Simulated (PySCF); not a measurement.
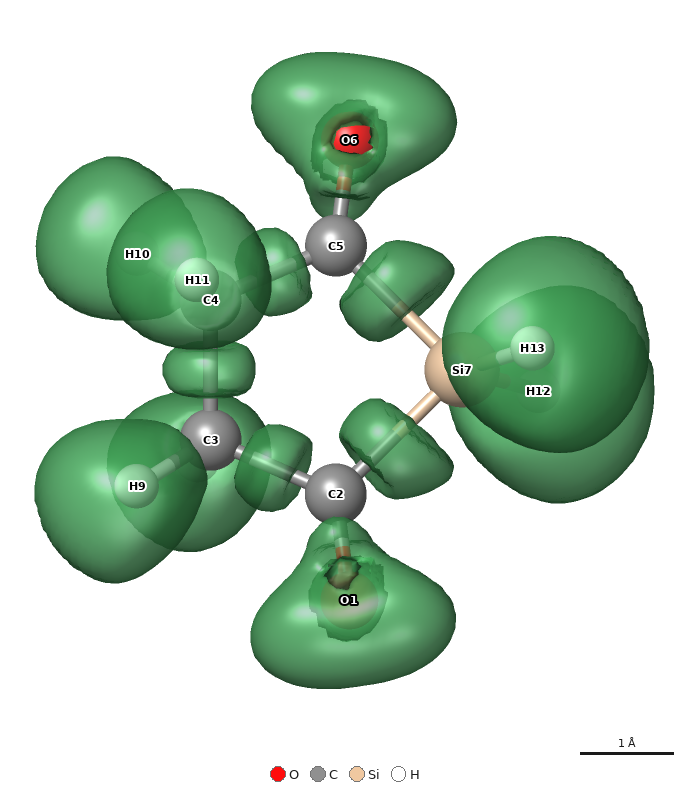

Figure. C₄H₆O₂Si. Isosurface of the electron localisation function at 0.75 (green), seen across its widest extent. Only the valence region is drawn (cores and ρ < 0.01 e/Å³ removed).

Geometry: GFN2-xTB.

Computed with PBE0/pcSseg-1, SCF density, gas phase, non-relativistic in PySCF 2.14.0.

The calculation's input:

```
{"job": {"kind": "nmr", "xc": "PBE0", "basis": "pcSseg-1"}, "charge": 0, "multiplicity": 1}
O      0.719686    -2.447378    -0.497013
C      0.445504    -1.283773    -0.340935
C     -0.976869    -0.752332    -0.391353
C     -1.097561     0.526701     0.430786
C      0.170265     1.355435     0.311118
O      0.189222     2.554406     0.436015
Si     1.664203     0.180718    -0.029159
H     -1.174277    -0.536932    -1.446259
H     -1.686030    -1.518467    -0.074068
H     -1.972131     1.117949     0.155229
H     -1.187493     0.277436     1.492899
H      2.415483     0.544935    -1.223378
H      2.485610    -0.018212     1.158390
```

Command:

```sh
OMP_NUM_THREADS=1 python probes_run.py task.json out
```

Question: What do the ELF domains correspond to?

Answer: At this value the surface marks out three regions between bonded C–C atoms (shared pairs), two regions between bonded C–Si atoms (shared pairs), six regions around hydrogen nuclei and two regions on O in which the atom's valence shell and bonds are merged.

Values along some short contacts:
C–O (1.21 Å): the ELF peaks at about 0.85 between the atoms; a multiple bond. C–C (1.52 Å): the ELF peaks at about 0.95 between the atoms; a covalent bond.

The PBE0/pcSseg-1 NMR shielding run behind this (13 atoms in its input) took 69 s on one thread of Intel Xeon at 2.5 GHz, with a peak memory of 0.73 GiB. The host was shared, so the time is rough.
